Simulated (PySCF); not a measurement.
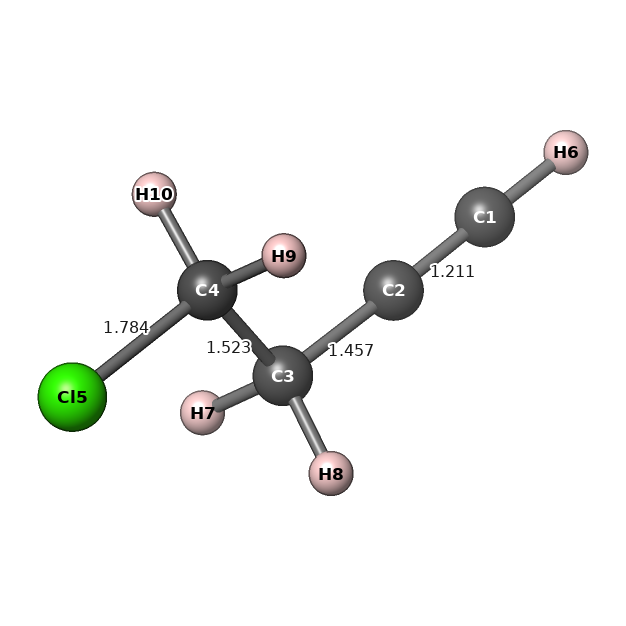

Bond lengths are marked in Å; every bond is drawn as one stick. Computed geometry: PBE0-D3(BJ)/def2-SVP optimisation. No frequency run is at hand to confirm it as a minimum.

**Assign a bond order to each marked bond.**

C1–C2 triple; C2–C3 single; C3–C4 single; C4–Cl5 single.

**Give the structure as SMILES.**

C#CCCCl

Run time: the PBE0-D3(BJ)/def2-SVP geometry optimisation behind this (10 atoms in its input) needed 8.4 s on one thread (processor not recorded).
